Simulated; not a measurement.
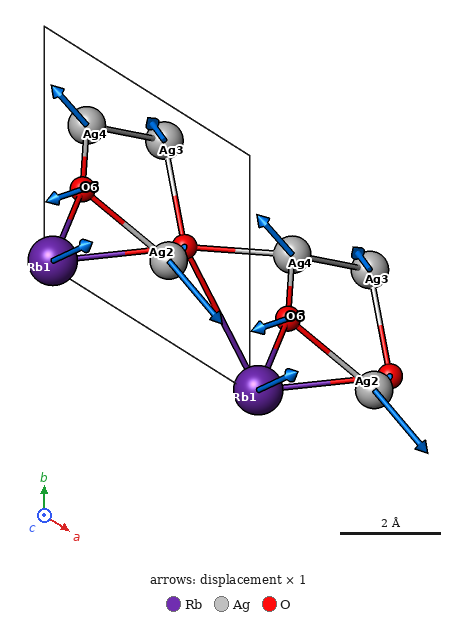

This is a relaxation of solid RbAg3O2 (built on the PrCu3Pd2-44 type type). The starting structure is drawn; blue arrows show the displacements (the part carried along by the change of the cell is left out), at their true length.

A ball-and-stick model of the cell of the calculation, repeated 2 × 1 × 1 with one cell outlined, seen along the c axis.

Case: shaken.

Computed with DFT, PBEsol, plane waves, PAW. (plane-wave cutoff 420 eV; k-point mesh 4 × 4 × 4; occupations fermi dirac; smearing width 0.05 eV; no spin polarisation; cell and atoms relaxed; force threshold 0.01 eV/Å; at most 120 steps)

### Atoms of which element are displaced furthest, and by how much?

Silver: up to 1.72 Å, against 1.25 Å for rubidium.

### What happened in the run?

The atom that moves furthest relative to the cell is an Ag atom (1.72 Å along [2 −1 1]). By element the largest moves are Ag 1.72 Å, Rb 1.25 Å, O 1.21 Å. Cell: a 5.074 → 7.578 Å (+49.4 %), b 5.143 → 6.757 Å (+31.4 %), c 5.103 → 4.765 Å (−6.6 %), α 111.9° → 99.8°, β 105.1° → 105.6°, γ 112.3° → 141.7°. Volume +11.2 %. Among the contacts that change: Ag–O 2.307 → 5.637 Å, O–Rb 5.967 → 3.010 Å, O–Rb 5.620 → 3.010 Å, Ag–Rb 3.575 → 5.904 Å. New near contacts form, among them: Ag–O (2.81 → 2.05 Å), O–Rb (3.91 → 3.01 Å), O–Rb (5.62 → 3.01 Å), O–Rb (5.97 → 3.01 Å). Near contacts open, among them: Ag–O (2.30 → 3.91 Å), Ag–O (2.31 → 5.64 Å), O–Rb (3.13 → 4.97 Å), O–Rb (3.39 → 5.45 Å). Bond angles that change, for instance: O–Rb–O 80.2° → 180.0°, Rb–O–Ag 169.4° → 84.6°, Rb–O–Ag 85.4° → 151.4°. The space group (tolerance 0.01 Å) goes from P1 (No. 1) to C2/m (No. 12). After 50 accepted moves (61 points after the start) the energy has fallen by 375 meV per atom. The largest force component goes from 0.86 to 0.0015 eV/Å. Pressure: 0.77 GPa at the start and 0.01 GPa at the end. The line search rejected the trial steps at points 10, 16, 19, 32, 35, 43 of the run, counted from 0. The SCF was repeated 5 times at an unchanged geometry on a basis and grid sized afresh for the cell, which shifted the energy by 31.0 meV per atom at most.

The PBEsol relaxation behind this (6 atoms in its input) needed 7.2 min on 2 threads of Intel Xeon Platinum 8488C (Sapphire Rapids), with a peak memory of 0.55 GiB. Command: `dft run input.yaml --threads 2 --pin off --max-ram 2211MiB --backend cpu --events-out ev --progress --plain --runs-dir out`. The host was shared, so the time is rough. The program was a development build.
